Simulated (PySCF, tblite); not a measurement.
# C2H7FGe, a complex of two parts: NMR shifts, interaction energy, spin-spin couplings and core binding energies, part 2 of 3

tblite 0.8.0 and PySCF 2.14.0. Atoms count from 0, parts from 1. Earlier steps stand in the parts before.

### Step 5. Interaction energy: wB97M-D3(BJ)/def2-TZVPD

What the job is given:

```
{"job": {"kind": "inter", "xc": "wB97M-D3(BJ)", "basis": "def2-TZVPD", "pairs": false}, "charge": 0, "multiplicity": 1, "parts": [{"atoms": "0-4", "charge": 0, "multiplicity": 1}, {"atoms": "5-10", "charge": 0, "multiplicity": 1}]}
Ge    -0.124043     0.373795     0.331219
F      1.574951    -0.086999     0.215205
H     -0.927137    -0.902060     0.057523
H     -0.328009     1.443667    -0.750145
H     -0.320438     0.916948     1.750203
C      0.100871    -2.886458     2.614361
C      1.098185    -2.054250     2.909374
H     -0.573218    -3.269689     3.384053
H     -0.077180    -3.224966     1.590773
H      1.275572    -1.723701     3.935689
H      1.772048    -1.670275     2.140062
```

Level: wB97M-D3(BJ)/def2-TZVPD interaction energy, counterpoise and uncorrected, gas phase.

The program printed:

```text
part 1, own basis, geometry of the cluster
coarse grid: 20136 points
cycle   1  E = -2178.6600094104  dE = -7.387e-01  |g| = 8.301e-01  |ddm| = 1.655e+00
cycle   2  E = -2178.6228452394  dE =  3.716e-02  |g| = 1.055e+00  |ddm| = 9.157e-01
cycle   3  E = -2178.7486206727  dE = -1.258e-01  |g| = 6.982e-02  |ddm| = 4.552e-01
cycle   4  E = -2178.7490857316  dE = -4.651e-04  |g| = 3.026e-02  |ddm| = 4.778e-02
cycle   5  E = -2178.7492010801  dE = -1.153e-04  |g| = 2.951e-03  |ddm| = 1.815e-02
cycle   6  E = -2178.7492039967  dE = -2.917e-06  |g| = 5.751e-04  |ddm| = 5.717e-03
final grid: 40760 points
cycle   7  E = -2178.7491397327  dE = -1.520e-07  |g| = 5.283e-04  |ddm| = 1.471e-03
cycle   8  E = -2178.7491397250  dE =  7.689e-09  |g| = 6.259e-04  |ddm| = 4.722e-04
cycle   9  E = -2178.7491397769  dE = -5.196e-08  |g| = 2.932e-05  |ddm| = 2.437e-04
cycle  10  E = -2178.7491397774  dE = -4.347e-10  |g| = 1.952e-05  |ddm| = 5.418e-05
converged SCF energy = -2178.7491397774

part 2, own basis, geometry of the cluster
coarse grid: 20248 points
cycle   1  E = -78.6236384090  dE =  3.015e-02  |g| = 1.574e-01  |ddm| = 1.593e+00
cycle   2  E = -78.6291590882  dE = -5.521e-03  |g| = 8.406e-02  |ddm| = 2.529e-01
cycle   3  E = -78.6308873259  dE = -1.728e-03  |g| = 1.508e-02  |ddm| = 8.182e-02
cycle   4  E = -78.6309663760  dE = -7.905e-05  |g| = 1.740e-03  |ddm| = 2.535e-02
cycle   5  E = -78.6309681851  dE = -1.809e-06  |g| = 3.647e-04  |ddm| = 3.937e-03
final grid: 43904 points
cycle   6  E = -78.6309623947  dE = -1.264e-07  |g| = 1.420e-04  |ddm| = 6.256e-03
cycle   7  E = -78.6309624089  dE = -1.413e-08  |g| = 8.125e-05  |ddm| = 1.112e-03
cycle   8  E = -78.6309624111  dE = -2.231e-09  |g| = 3.589e-05  |ddm| = 2.020e-04
cycle   9  E = -78.6309624118  dE = -6.551e-10  |g| = 1.077e-05  |ddm| = 1.623e-04
converged SCF energy = -78.6309624118

part 1, own basis, relaxed alone
coarse grid: 20136 points
cycle   1  E = -2178.6603901813  dE = -7.362e-01  |g| = 8.293e-01  |ddm| = 1.656e+00
cycle   2  E = -2178.6237942223  dE =  3.660e-02  |g| = 1.052e+00  |ddm| = 9.145e-01
cycle   3  E = -2178.7486827970  dE = -1.249e-01  |g| = 6.928e-02  |ddm| = 4.545e-01
cycle   4  E = -2178.7491416183  dE = -4.588e-04  |g| = 3.015e-02  |ddm| = 4.754e-02
cycle   5  E = -2178.7492560638  dE = -1.144e-04  |g| = 2.954e-03  |ddm| = 1.809e-02
cycle   6  E = -2178.7492589696  dE = -2.906e-06  |g| = 5.729e-04  |ddm| = 5.696e-03
final grid: 40760 points
cycle   7  E = -2178.7491887003  dE = -1.323e-07  |g| = 5.218e-04  |ddm| = 1.442e-03
cycle   8  E = -2178.7491886932  dE =  7.162e-09  |g| = 6.181e-04  |ddm| = 4.720e-04
cycle   9  E = -2178.7491887438  dE = -5.067e-08  |g| = 2.929e-05  |ddm| = 2.413e-04
cycle  10  E = -2178.7491887443  dE = -4.675e-10  |g| = 2.003e-05  |ddm| = 5.670e-05
converged SCF energy = -2178.7491887443

part 2, own basis, relaxed alone
coarse grid: 20248 points
cycle   1  E = -78.6236353451  dE =  3.226e-02  |g| = 1.578e-01  |ddm| = 1.593e+00
cycle   2  E = -78.6291696177  dE = -5.534e-03  |g| = 8.449e-02  |ddm| = 2.539e-01
cycle   3  E = -78.6309149225  dE = -1.745e-03  |g| = 1.506e-02  |ddm| = 8.212e-02
cycle   4  E = -78.6309938236  dE = -7.890e-05  |g| = 1.738e-03  |ddm| = 2.536e-02
cycle   5  E = -78.6309956298  dE = -1.806e-06  |g| = 3.614e-04  |ddm| = 3.926e-03
final grid: 43904 points
cycle   6  E = -78.6309981578  dE = -1.263e-07  |g| = 1.339e-04  |ddm| = 3.066e-03
cycle   7  E = -78.6309981719  dE = -1.402e-08  |g| = 6.353e-05  |ddm| = 5.028e-04
cycle   8  E = -78.6309981737  dE = -1.852e-09  |g| = 2.756e-05  |ddm| = 1.564e-04
cycle   9  E = -78.6309981741  dE = -4.372e-10  |g| = 1.473e-06  |ddm| = 8.977e-05
converged SCF energy = -78.6309981741

cluster
final grid: 84664 points
cycle   1  E = -2257.3813378123  dE = -1.077e-03  |g| = 1.147e-02  |ddm| = 8.174e-01
cycle   2  E = -2257.3814042383  dE = -6.643e-05  |g| = 7.638e-03  |ddm| = 1.225e-01
cycle   3  E = -2257.3814159512  dE = -1.171e-05  |g| = 3.217e-03  |ddm| = 1.612e-02
cycle   4  E = -2257.3814193030  dE = -3.352e-06  |g| = 8.060e-04  |ddm| = 1.361e-02
cycle   5  E = -2257.3814194746  dE = -1.716e-07  |g| = 3.261e-04  |ddm| = 1.504e-03
cycle   6  E = -2257.3814194975  dE = -2.294e-08  |g| = 6.963e-05  |ddm| = 5.534e-04
cycle   7  E = -2257.3814194999  dE = -2.397e-09  |g| = 1.511e-05  |ddm| = 4.504e-04
cycle   8  E = -2257.3814195000  dE = -1.082e-10  |g| = 6.067e-06  |ddm| = 4.393e-05
converged SCF energy = -2257.3814195000

part 1 in the basis of the cluster
final grid: 84664 points
cycle   1  E = -2178.7492899258  dE = -1.522e-04  |g| = 2.012e-03  |ddm| = 6.563e-01
cycle   2  E = -2178.7492924100  dE = -2.484e-06  |g| = 4.319e-04  |ddm| = 7.144e-02
cycle   3  E = -2178.7492924960  dE = -8.599e-08  |g| = 3.423e-04  |ddm| = 1.042e-02
cycle   4  E = -2178.7492925052  dE = -9.191e-09  |g| = 2.456e-05  |ddm| = 8.075e-04
cycle   5  E = -2178.7492925054  dE = -2.642e-10  |g| = 1.306e-05  |ddm| = 3.048e-04
converged SCF energy = -2178.7492925054

part 2 in the basis of the cluster
final grid: 84664 points
cycle   1  E = -78.6310258102  dE = -6.398e-05  |g| = 1.641e-03  |ddm| = 2.478e-01
cycle   2  E = -78.6310286024  dE = -2.792e-06  |g| = 3.882e-04  |ddm| = 3.800e-02
cycle   3  E = -78.6310287967  dE = -1.942e-07  |g| = 1.131e-04  |ddm| = 8.750e-03
cycle   4  E = -78.6310288011  dE = -4.373e-09  |g| = 2.481e-05  |ddm| = 4.257e-04
cycle   5  E = -78.6310288016  dE = -4.950e-10  |g| = 4.957e-06  |ddm| = 3.150e-04
converged SCF energy = -78.6310288016

Interaction energy (kcal/mol)
  counterpoise       -2.041
  uncorrected        -2.180
  dispersion part    -1.351
  deformation         0.054
  binding            -1.987

Decomposition of the uncorrected value (kcal/mol)
  electrostatic      -2.388
  Pauli               2.287
  orbital            -0.727
  dispersion         -1.351

Charge of each part in the cluster: -0.000 0.000
```

It took 63 s on 1 thread of Intel Xeon Platinum 8259CL at 2.50GHz, shared host; peak memory 0.85 GiB.

Contacts at this geometry (a selection, picked against the atoms' radii; other short pairs can be missing):

```csv
atoms,distance (Å),kind (by distance and angle),angle (°)
F1···H10,2.50,inside the van der Waals sum,–
```

The decomposition goes in steps from the parts' own densities: electrostatics between them unchanged, then the rise on making their orbitals orthogonal (called Pauli here; it holds the exchange-correlation between the parts too, so it can be small or negative at long range), then orbital relaxation, then the dispersion term. Charges of the parts share the cluster's density out in proportion to the parts' own densities.

The SCF energies in the log hold no dispersion term; the tabulated energies do.

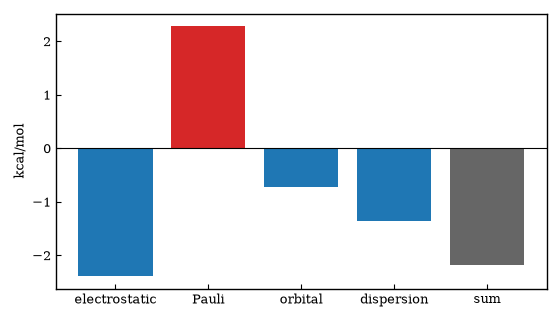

The terms of the uncorrected interaction energy.

The parts:

```
part     SMILES  deformation (kcal/mol)  HOMO alone (eV)  charge in the cluster (e)
   1  [F][GeH3]                    0.03           -12.11                      0.000
   2        C=C                    0.02           -10.27                      0.000
```

### Step 6. Interaction energy: PBE0-D3(BJ)/def2-TZVPD

Same as in step 5 but for these lines:

```diff
@@ -1,2 +1,2 @@
-{"job": {"kind": "inter", "xc": "wB97M-D3(BJ)", "basis": "def2-TZVPD", "pairs": false}, "charge": 0, "multiplicity": 1, "parts": [{"atoms": "0-4", "charge": 0, "multiplicity": 1}, {"atoms": "5-10", "charge": 0, "multiplicity": 1}]}
+{"job": {"kind": "inter", "xc": "PBE0", "basis": "def2-TZVPD", "disp": "d3bj"}, "charge": 0, "multiplicity": 1, "parts": [{"atoms": "0-4", "charge": 0, "multiplicity": 1}, {"atoms": "5-10", "charge": 0, "multiplicity": 1}]}
 Ge    -0.124043     0.373795     0.331219
```

With the program's defaults for keys left out, this is: PBE0-D3(BJ)/def2-TZVPD interaction energy, counterpoise and uncorrected, gas phase.

The program printed:

```text
part 1, own basis, geometry of the cluster
coarse grid: 20136 points
cycle   1  E = -2178.2675903559  dE = -6.542e-01  |g| = 8.685e-01  |ddm| = 1.644e+00
cycle   2  E = -2178.0710063341  dE =  1.966e-01  |g| = 1.464e+00  |ddm| = 1.129e+00
cycle   3  E = -2178.3514710439  dE = -2.805e-01  |g| = 1.859e-01  |ddm| = 7.242e-01
cycle   4  E = -2178.3554999386  dE = -4.029e-03  |g| = 2.738e-02  |ddm| = 1.039e-01
cycle   5  E = -2178.3555737555  dE = -7.382e-05  |g| = 3.319e-03  |ddm| = 1.346e-02
cycle   6  E = -2178.3555757588  dE = -2.003e-06  |g| = 2.399e-04  |ddm| = 2.020e-03
final grid: 40760 points
cycle   7  E = -2178.3555837405  dE = -7.888e-08  |g| = 2.149e-04  |ddm| = 1.035e-03
cycle   8  E = -2178.3555837320  dE =  8.515e-09  |g| = 3.260e-04  |ddm| = 2.458e-04
cycle   9  E = -2178.3555837477  dE = -1.569e-08  |g| = 2.926e-05  |ddm| = 1.468e-04
cycle  10  E = -2178.3555837478  dE = -1.401e-10  |g| = 3.747e-06  |ddm| = 2.051e-05
converged SCF energy = -2178.3555837478

part 2, own basis, geometry of the cluster
coarse grid: 4656 points
cycle   1  E = -78.4974417699  dE = -1.225e-02  |g| = 2.705e-01  |ddm| = 1.586e+00
cycle   2  E = -78.4958825113  dE =  1.559e-03  |g| = 2.844e-01  |ddm| = 4.678e-01
cycle   3  E = -78.5173744613  dE = -2.149e-02  |g| = 5.052e-03  |ddm| = 2.224e-01
cycle   4  E = -78.5173822630  dE = -7.802e-06  |g| = 5.898e-04  |ddm| = 8.117e-03
final grid: 43904 points
cycle   5  E = -78.5122544049  dE = -1.788e-05  |g| = 4.783e-03  |ddm| = 8.658e-02
cycle   6  E = -78.5122539235  dE =  4.814e-07  |g| = 4.910e-03  |ddm| = 7.796e-03
cycle   7  E = -78.5122601741  dE = -6.251e-06  |g| = 1.571e-04  |ddm| = 3.765e-03
cycle   8  E = -78.5122601753  dE = -1.147e-09  |g| = 1.381e-04  |ddm| = 2.412e-04
cycle   9  E = -78.5122601801  dE = -4.808e-09  |g| = 2.311e-05  |ddm| = 9.025e-05
cycle  10  E = -78.5122601802  dE = -1.336e-10  |g| = 1.039e-06  |ddm| = 2.283e-05
converged SCF energy = -78.5122601802

part 1, own basis, relaxed alone
coarse grid: 20136 points
cycle   1  E = -2178.2680005224  dE = -6.521e-01  |g| = 8.677e-01  |ddm| = 1.645e+00
cycle   2  E = -2178.0738448234  dE =  1.942e-01  |g| = 1.459e+00  |ddm| = 1.127e+00
cycle   3  E = -2178.3516110134  dE = -2.778e-01  |g| = 1.846e-01  |ddm| = 7.218e-01
cycle   4  E = -2178.3555847984  dE = -3.974e-03  |g| = 2.717e-02  |ddm| = 1.031e-01
cycle   5  E = -2178.3556575238  dE = -7.273e-05  |g| = 3.267e-03  |ddm| = 1.337e-02
cycle   6  E = -2178.3556594642  dE = -1.940e-06  |g| = 2.395e-04  |ddm| = 1.988e-03
final grid: 40760 points
cycle   7  E = -2178.3556533053  dE = -5.415e-08  |g| = 2.240e-04  |ddm| = 7.263e-04
cycle   8  E = -2178.3556532954  dE =  9.908e-09  |g| = 3.476e-04  |ddm| = 2.535e-04
cycle   9  E = -2178.3556533133  dE = -1.794e-08  |g| = 2.745e-05  |ddm| = 1.550e-04
cycle  10  E = -2178.3556533134  dE = -1.091e-10  |g| = 4.457e-06  |ddm| = 2.093e-05
converged SCF energy = -2178.3556533134

part 2, own basis, relaxed alone
coarse grid: 4656 points
cycle   1  E = -78.4976068829  dE = -1.033e-02  |g| = 2.711e-01  |ddm| = 1.586e+00
cycle   2  E = -78.4960151510  dE =  1.592e-03  |g| = 2.851e-01  |ddm| = 4.700e-01
cycle   3  E = -78.5176183937  dE = -2.160e-02  |g| = 5.061e-03  |ddm| = 2.228e-01
cycle   4  E = -78.5176262226  dE = -7.829e-06  |g| = 5.808e-04  |ddm| = 8.345e-03
final grid: 43904 points
cycle   5  E = -78.5122875763  dE = -2.004e-05  |g| = 4.640e-03  |ddm| = 9.954e-02
cycle   6  E = -78.5122871506  dE =  4.257e-07  |g| = 4.747e-03  |ddm| = 8.190e-03
cycle   7  E = -78.5122929939  dE = -5.843e-06  |g| = 1.102e-04  |ddm| = 3.645e-03
cycle   8  E = -78.5122929968  dE = -2.851e-09  |g| = 2.242e-05  |ddm| = 2.464e-04
cycle   9  E = -78.5122929968  dE = -7.114e-11  |g| = 1.355e-05  |ddm| = 4.900e-05
converged SCF energy = -78.5122929968

cluster
final grid: 84664 points
cycle   1  E = -2256.8694703586  dE = -1.228e-03  |g| = 1.168e-02  |ddm| = 9.194e-01
cycle   2  E = -2256.8694634697  dE =  6.889e-06  |g| = 1.491e-02  |ddm| = 6.214e-02
cycle   3  E = -2256.8695130462  dE = -4.958e-05  |g| = 3.081e-03  |ddm| = 1.190e-02
cycle   4  E = -2256.8695151946  dE = -2.148e-06  |g| = 6.590e-04  |ddm| = 3.836e-03
cycle   5  E = -2256.8695152659  dE = -7.128e-08  |g| = 3.135e-04  |ddm| = 1.584e-03
cycle   6  E = -2256.8695152783  dE = -1.241e-08  |g| = 5.249e-05  |ddm| = 4.179e-04
cycle   7  E = -2256.8695152787  dE = -3.552e-10  |g| = 2.673e-05  |ddm| = 5.239e-05
converged SCF energy = -2256.8695152787

part 1 in the basis of the cluster
final grid: 84664 points
cycle   1  E = -2178.3557347257  dE = -1.531e-04  |g| = 7.186e-04  |ddm| = 7.582e-01
cycle   2  E = -2178.3557349575  dE = -2.318e-07  |g| = 3.818e-04  |ddm| = 2.746e-02
cycle   3  E = -2178.3557349646  dE = -7.128e-09  |g| = 1.940e-04  |ddm| = 9.906e-04
cycle   4  E = -2178.3557349674  dE = -2.794e-09  |g| = 3.437e-05  |ddm| = 4.525e-04
cycle   5  E = -2178.3557349676  dE = -1.669e-10  |g| = 7.024e-06  |ddm| = 2.209e-05
converged SCF energy = -2178.3557349676

part 2 in the basis of the cluster
final grid: 84664 points
cycle   1  E = -78.5123124927  dE = -5.309e-05  |g| = 5.466e-04  |ddm| = 2.659e-01
cycle   2  E = -78.5123127551  dE = -2.624e-07  |g| = 2.271e-04  |ddm| = 1.297e-02
cycle   3  E = -78.5123127653  dE = -1.018e-08  |g| = 1.476e-04  |ddm| = 9.084e-04
cycle   4  E = -78.5123127711  dE = -5.748e-09  |g| = 1.436e-05  |ddm| = 2.198e-04
cycle   5  E = -78.5123127711  dE = -4.405e-11  |g| = 5.958e-06  |ddm| = 1.534e-05
converged SCF energy = -78.5123127711

Interaction energy (kcal/mol)
  counterpoise       -2.196
  uncorrected        -2.326
  dispersion part    -1.275
  deformation         0.064
  binding            -2.132

Decomposition of the uncorrected value (kcal/mol)
  electrostatic      -2.266
  Pauli               2.014
  orbital            -0.799
  dispersion         -1.275

Charge of each part in the cluster: -0.001 0.001
```

It took 35 s on 1 thread of Intel Xeon Platinum 8259CL at 2.50GHz, shared host; peak memory 0.85 GiB.

In short: -2.20 kcal/mol with counterpoise, basis-set superposition error 0.13.

### Step 7. Counterpoise and decomposition: MP2/def2-TZVPD

Same as in step 6 but for these lines:

```diff
@@ -1,2 +1,2 @@
-{"job": {"kind": "inter", "xc": "PBE0", "basis": "def2-TZVPD", "disp": "d3bj"}, "charge": 0, "multiplicity": 1, "parts": [{"atoms": "0-4", "charge": 0, "multiplicity": 1}, {"atoms": "5-10", "charge": 0, "multiplicity": 1}]}
+{"job": {"kind": "inter", "xc": "MP2", "basis": "def2-TZVPD"}, "charge": 0, "multiplicity": 1, "parts": [{"atoms": "0-4", "charge": 0, "multiplicity": 1}, {"atoms": "5-10", "charge": 0, "multiplicity": 1}]}
 Ge    -0.124043     0.373795     0.331219
```

With the program's defaults for keys left out, this is: MP2/def2-TZVPD interaction energy, counterpoise and uncorrected, gas phase.

The program printed:

```text
part 1, own basis, geometry of the cluster
final grid: 40760 points
cycle   1  E = -2176.5567676238  dE = -8.777e-01  |g| = 6.111e-01  |ddm| = 1.634e+00
cycle   2  E = -2176.5997298600  dE = -4.296e-02  |g| = 4.686e-01  |ddm| = 5.176e-01
cycle   3  E = -2176.6246511625  dE = -2.492e-02  |g| = 3.172e-02  |ddm| = 2.117e-01
cycle   4  E = -2176.6251233319  dE = -4.722e-04  |g| = 8.243e-03  |ddm| = 5.124e-02
cycle   5  E = -2176.6251438520  dE = -2.052e-05  |g| = 3.166e-03  |ddm| = 1.259e-02
cycle   6  E = -2176.6251454610  dE = -1.609e-06  |g| = 7.513e-04  |ddm| = 3.041e-03
cycle   7  E = -2176.6251457156  dE = -2.546e-07  |g| = 2.235e-04  |ddm| = 1.446e-03
cycle   8  E = -2176.6251457483  dE = -3.271e-08  |g| = 4.689e-05  |ddm| = 3.912e-04
cycle   9  E = -2176.6251457496  dE = -1.264e-09  |g| = 5.962e-06  |ddm| = 1.088e-04
cycle  10  E = -2176.6251457496  dE = -2.501e-11  |g| = 9.198e-07  |ddm| = 1.591e-05
converged SCF energy = -2176.6251457496

part 2, own basis, geometry of the cluster
final grid: 43904 points
cycle   1  E = -78.0434385714  dE =  8.844e-02  |g| = 2.318e-01  |ddm| = 1.482e+00
cycle   2  E = -78.0628046178  dE = -1.937e-02  |g| = 6.009e-02  |ddm| = 2.068e-01
cycle   3  E = -78.0643367824  dE = -1.532e-03  |g| = 1.296e-02  |ddm| = 8.840e-02
cycle   4  E = -78.0643917166  dE = -5.493e-05  |g| = 2.637e-03  |ddm| = 1.488e-02
cycle   5  E = -78.0643953123  dE = -3.596e-06  |g| = 6.408e-04  |ddm| = 5.447e-03
cycle   6  E = -78.0643955956  dE = -2.834e-07  |g| = 1.405e-04  |ddm| = 2.337e-03
cycle   7  E = -78.0643956130  dE = -1.734e-08  |g| = 2.062e-05  |ddm| = 5.095e-04
cycle   8  E = -78.0643956132  dE = -2.053e-10  |g| = 8.850e-06  |ddm| = 8.433e-05
converged SCF energy = -78.0643956132

part 1, own basis, relaxed alone
final grid: 40760 points
cycle   1  E = -2176.5572017509  dE = -8.746e-01  |g| = 6.103e-01  |ddm| = 1.635e+00
cycle   2  E = -2176.6000677404  dE = -4.287e-02  |g| = 4.672e-01  |ddm| = 5.169e-01
cycle   3  E = -2176.6248077580  dE = -2.474e-02  |g| = 3.166e-02  |ddm| = 2.114e-01
cycle   4  E = -2176.6252778996  dE = -4.701e-04  |g| = 8.174e-03  |ddm| = 5.107e-02
cycle   5  E = -2176.6252982514  dE = -2.035e-05  |g| = 3.102e-03  |ddm| = 1.257e-02
cycle   6  E = -2176.6252997991  dE = -1.548e-06  |g| = 7.471e-04  |ddm| = 3.001e-03
cycle   7  E = -2176.6253000446  dE = -2.455e-07  |g| = 2.198e-04  |ddm| = 1.429e-03
cycle   8  E = -2176.6253000762  dE = -3.155e-08  |g| = 4.657e-05  |ddm| = 3.847e-04
cycle   9  E = -2176.6253000774  dE = -1.246e-09  |g| = 5.929e-06  |ddm| = 1.076e-04
cycle  10  E = -2176.6253000774  dE = -3.365e-11  |g| = 9.134e-07  |ddm| = 1.581e-05
converged SCF energy = -2176.6253000774

part 2, own basis, relaxed alone
final grid: 43904 points
cycle   1  E = -78.0435182244  dE =  9.098e-02  |g| = 2.318e-01  |ddm| = 1.483e+00
cycle   2  E = -78.0628760545  dE = -1.936e-02  |g| = 6.005e-02  |ddm| = 2.072e-01
cycle   3  E = -78.0644066209  dE = -1.531e-03  |g| = 1.287e-02  |ddm| = 8.850e-02
cycle   4  E = -78.0644608294  dE = -5.421e-05  |g| = 2.637e-03  |ddm| = 1.478e-02
cycle   5  E = -78.0644644075  dE = -3.578e-06  |g| = 6.401e-04  |ddm| = 5.432e-03
cycle   6  E = -78.0644646894  dE = -2.819e-07  |g| = 1.396e-04  |ddm| = 2.338e-03
cycle   7  E = -78.0644647066  dE = -1.726e-08  |g| = 1.475e-05  |ddm| = 5.130e-04
cycle   8  E = -78.0644647068  dE = -1.732e-10  |g| = 2.004e-06  |ddm| = 1.071e-04
converged SCF energy = -78.0644647068

cluster
final grid: 10048 points
cycle   1  E = -2254.6894748416  dE = -9.063e-04  |g| = 9.349e-03  |ddm| = 8.903e-01
cycle   2  E = -2254.6895313251  dE = -5.648e-05  |g| = 3.412e-03  |ddm| = 1.240e-01
cycle   3  E = -2254.6895390209  dE = -7.696e-06  |g| = 1.740e-03  |ddm| = 2.427e-02
cycle   4  E = -2254.6895401876  dE = -1.167e-06  |g| = 4.032e-04  |ddm| = 5.337e-03
cycle   5  E = -2254.6895403100  dE = -1.224e-07  |g| = 1.308e-04  |ddm| = 1.827e-03
cycle   6  E = -2254.6895403212  dE = -1.115e-08  |g| = 5.900e-05  |ddm| = 6.090e-04
cycle   7  E = -2254.6895403229  dE = -1.694e-09  |g| = 2.013e-05  |ddm| = 1.495e-04
cycle   8  E = -2254.6895403232  dE = -3.606e-10  |g| = 5.436e-06  |ddm| = 1.050e-04
converged SCF energy = -2254.6895403232

part 1 in the basis of the cluster
final grid: 10048 points
cycle   1  E = -2176.6253177913  dE = -1.759e-04  |g| = 2.314e-03  |ddm| = 8.277e-01
cycle   2  E = -2176.6253204286  dE = -2.637e-06  |g| = 4.221e-04  |ddm| = 9.402e-02
cycle   3  E = -2176.6253205022  dE = -7.359e-08  |g| = 2.115e-04  |ddm| = 1.269e-02
cycle   4  E = -2176.6253205056  dE = -3.341e-09  |g| = 1.886e-05  |ddm| = 7.210e-04
cycle   5  E = -2176.6253205057  dE = -1.296e-10  |g| = 3.808e-06  |ddm| = 2.369e-04
converged SCF energy = -2176.6253205057

part 2 in the basis of the cluster
final grid: 10048 points
cycle   1  E = -78.0644459391  dE = -4.914e-05  |g| = 1.451e-03  |ddm| = 2.188e-01
cycle   2  E = -78.0644479683  dE = -2.029e-06  |g| = 3.323e-04  |ddm| = 3.394e-02
cycle   3  E = -78.0644481074  dE = -1.391e-07  |g| = 5.483e-05  |ddm| = 7.614e-03
cycle   4  E = -78.0644481101  dE = -2.697e-09  |g| = 1.807e-05  |ddm| = 5.468e-04
cycle   5  E = -78.0644481104  dE = -2.373e-10  |g| = 5.396e-06  |ddm| = 9.761e-05
converged SCF energy = -78.0644481104

Interaction energy (kcal/mol)
  counterpoise       -1.642
  uncorrected        -2.541
  dispersion part     0.000
  deformation         0.045
  binding            -1.596

Decomposition of the uncorrected value (kcal/mol)
  electrostatic      -2.487
  Pauli               3.096
  orbital            -0.610
  dispersion          0.000
  correlation        -2.540

Charge of each part in the cluster: 0.001 -0.001
```

Wall time 13 s (1 thread of Intel Xeon Platinum 8259CL at 2.50GHz, shared host); peak memory 0.64 GiB.

In short: -1.64 kcal/mol with counterpoise, basis-set superposition error 0.90.

(Part 2 of 3 ends here.)
